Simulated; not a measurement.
C₂H₄SSi (SMILES C#C[SiH2]S)

```xyz
8

C     0.1745    1.7569   -1.5656
C     0.2086    0.9273   -0.6916
Si    0.2555   -0.3272    0.6237
S    -1.2567   -1.7482    0.1228
H     0.1441    2.4905   -2.3387
H    -0.0171    0.3158    1.9321
H     1.5983   -0.9556    0.6619
H    -1.0149   -2.5165    1.1996
```

Geometry: PBE0-D4/def2-TZVP.

All numbers below come from RKS PBE0-D4/def2-TZVPP.

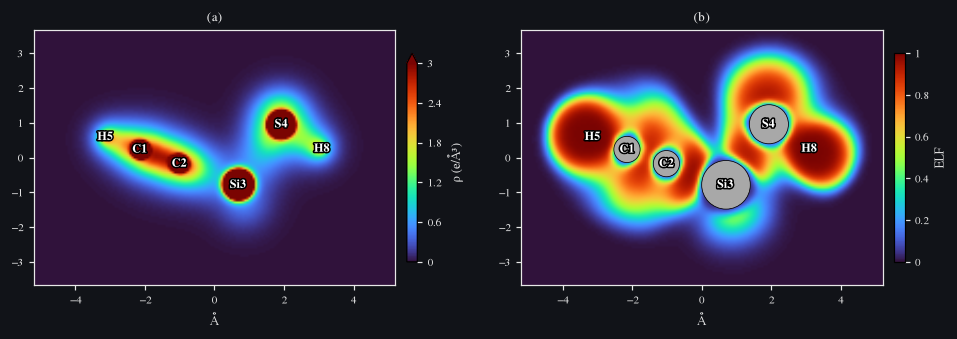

Figure 1. (a) electron density; (b) electron localisation function on the plane of atoms Si3, S4 and H8. Grey discs cover the atomic cores in the ELF map.

Read the bonding off the picture.

Answer. The section cuts through C, Si, S and H sites. C–C (1.21 Å): ρ at the midpoint is about 2.9 e/Å³; the ELF peaks at about 0.85 between the atoms: a multiple bond. C–Si (1.82 Å): ρ is about 1 e/Å³ halfway; the ELF peaks at about 0.95 between the atoms, as expected for localised, covalent bonding. Si–S (2.13 Å): ρ is about 0.84 e/Å³ halfway; the ELF peaks at about 0.90 between the atoms (localised, covalent bonding). C–H (1.07 Å): ρ is about 2.1 e/Å³ halfway; the ELF climbs to about 1 towards the hydrogen, as it does in any bond to H: an ordinary covalent bond to hydrogen. S–H (1.34 Å): the density is about 1.5 e/Å³ at the midpoint; the ELF climbs to about 1 towards the hydrogen. The ELF also peaks beside S4, away from the bonds: lone-pair regions.

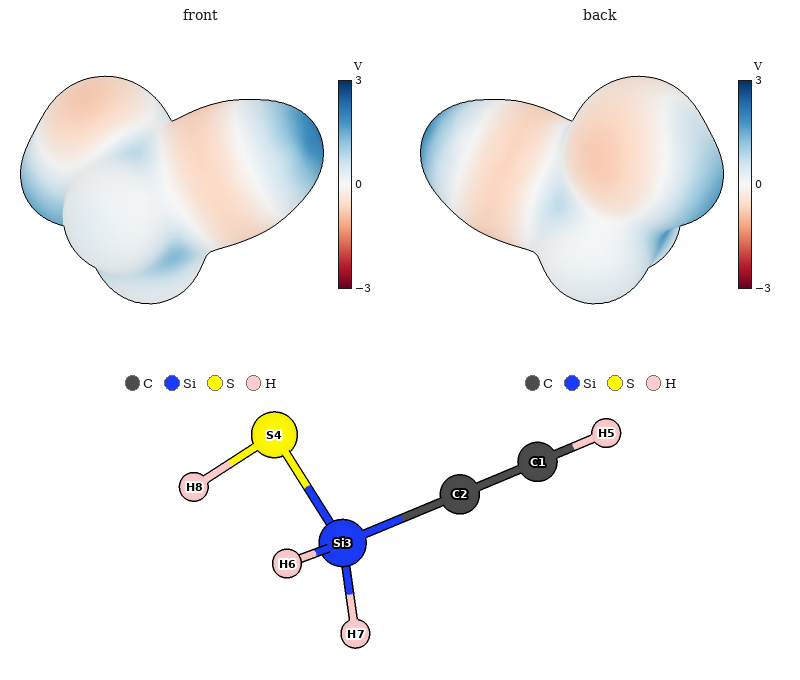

Figure 2. The electrostatic potential painted on the density surface at 0.002 e/bohr³, seen from the front and from behind; red is negative and blue positive. The bare structure is drawn below in the same view.

Which sites attract a positive test charge, and which a negative one?

Answer. A positive charge is drawn to the negative regions and a negative charge to the positive ones. The most negative region (about −0.7 V) lies over C1, C2 and S4, the most positive (about +1.9 V) over H5.

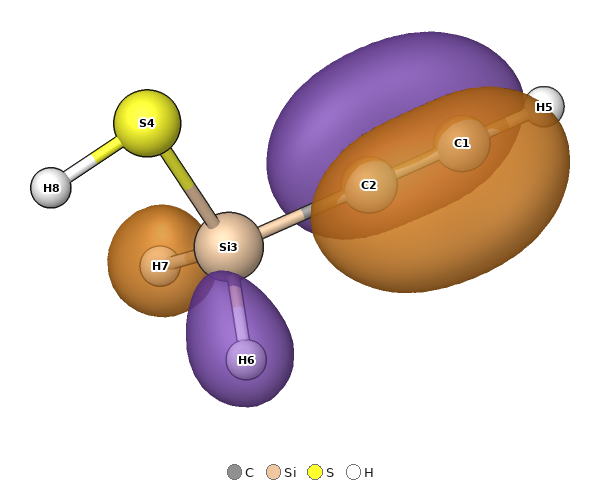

Figure 3. The HOMO−1 at ±0.1 Å⁻³ᐟ² (orange and purple are the two phases), seen at a tilt.

Describe this orbital and give its energy.

Answer. Its weight (Hirshfeld) is mainly on C1 (about 45 %) and C2 (about 40 %); π-bonding across C1–C2. Its energy is −8.48 eV.

The PBE0-D4/def2-TZVPP single point behind this (8 atoms in its input) took 3.2 s on 2 threads of Arm Neoverse V1. Launch command: `dft run in.yaml --threads 2 --pin off --events-out ev --progress --plain --max-ram 4352MiB`. The host was shared, and the program was a development build.
